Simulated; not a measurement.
# Ga₂S₂ 3 layers: electron bands in an electric field

Ga₂S₂ 3 layers, a = 3.592 Å in the plane. Computed with PBE (a plane-wave cutoff of 420 eV and 18 × 18 × 1 k-points). The field stands at right angles to the layer. Each panel has its zero at its own valence-band top.

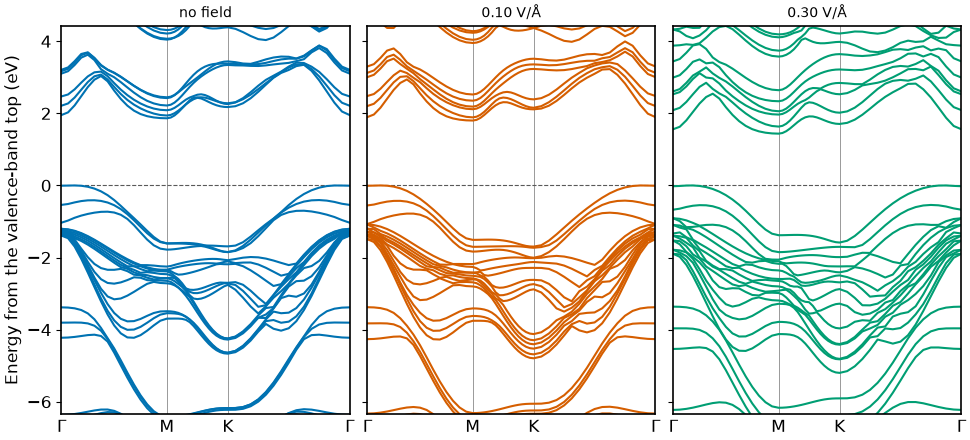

| field | gap on the path (eV) | smallest vertical gap (eV) | valence top | conduction bottom |
| --- | --- | --- | --- | --- |
| no field | 1.86 | 1.96 | between Γ and M (about 13 % of the way from Γ) | M |
| 0.10 V/Å | 1.80 | 1.90 | between Γ and M (about 13 % of the way from Γ) | M |
| 0.30 V/Å | 1.44 | 1.58 | between Γ and M (about 19 % of the way from Γ) | M |

The gap on this path is largest with no field, 1.86 eV, and smallest with 0.30 V/Å, 1.44 eV. PBE as a rule gives too small a gap, so the measured one is probably larger.

What the underlying runs cost (PBE-D3(BJ), GaS, 12 atoms, k-mesh 18×18×1, cutoff 420 eV), all on 4 threads of Intel Xeon at 2.50GHz (Skylake/Cascade Lake), shared host:

| run | runs | wall time |
| --- | --- | --- |
| SCF, bands and DOS | 1 | 1.7 min |
| SCF and bands | 2 | 1.8 to 1.9 min each |
